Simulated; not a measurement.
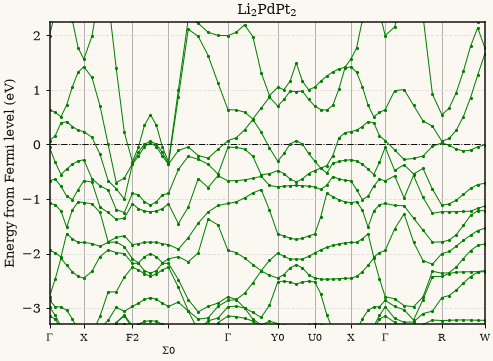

Simulated data, not a measurement (program: the program).

Band structure. Energies are counted from the Fermi level. The path runs straight from each named point to the next. The path has few k points, so lines between them are rough.

Input of the run:

```
crystal:
  lattice:
    - [0.0, 3.301694, 0.0]
    - [4.150701, 0.0, 0.0]
    - [2.07535, 1.650847, -5.190595]
  atoms:
    - { symbol: Pd, position: [0.0, 0.0, 0.0] }
    - { symbol: Li, position: [0.265, 0.265, 0.47] }
    - { symbol: Li, position: [0.735, 0.735, 0.53] }
    - { symbol: Pt, position: [0.643, 0.143, 0.714] }
    - { symbol: Pt, position: [0.357, 0.857, 0.286] }
  symmetry: { tolerance: 0.0003 }
kpoints:
  mp_grid: { grid: [8, 8, 8], shift: [0, 0, 0] }
  band_path:
    path:
      - [0.0, 0.0, 0.0]
      - [0.0, 0.0, -0.5]
      - [-0.44942343, 0.0, -0.72471172]
      - [-0.55057657, 0.0, -0.27528828]
      - [0.0, 0.0, 0.0]
      - [0.0, 0.57993162, 0.28996581]
      - [0.0, 0.42006838, -0.28996581]
      - [0.0, 0.0, -0.5]
      - [0.0, 0.0, 0.0]
      - [-0.5, 0.0, -0.5]
      - [-0.5, 0.5, -0.25]
    npoints: 6
magnetization:
  spin_polarized: false
scf:
  occupations: { method: methfessel_paxton, width: 0.0375 }
  lower_state_search: "off"
  max_iter: 200
hamiltonian:
  pseudopotentials: { kind: paw }
  xc: pbe
basis:
  ecutwfc: 420
  fft_grid_basis: typed
output:
  forces: true
  stress: true
  eigenvalues: true
  bader: true
  populations: true
  elf: true
  write_potential: true
  volumetric_format: npy
  dos:
    e_range: [-12, 8]
    de: 0.05
    projected: { site_lists: { Li: [Li], Pd: [Pd], Pt: [Pt] } }
checkpoint:
  read: saved_state
```

Is there a gap at the Fermi level?

A metal: bands cross the Fermi level along this path.

By band count a gap could open at this filling. What closes it?

The last band that the electron count would fill rises to 0.46 eV above the Fermi level between Γ and Y0, leaving holes there, and the next band dips to 0.70 eV below it between X and F2, holding electrons: an overlap of 1.16 eV.

The structure was built from a prototype or by substitution, so it need not be a known phase. The atoms aren't at rest in this cell (largest force 5.5 eV/Å), so the relaxed material can differ. The cell is at 65 GPa in this functional. Spin-orbit coupling is left out, which matters for Pt.

The run behind this (5 atoms in its input) needed 66 s of wall time on one thread (processor not recorded). The program was a development build.
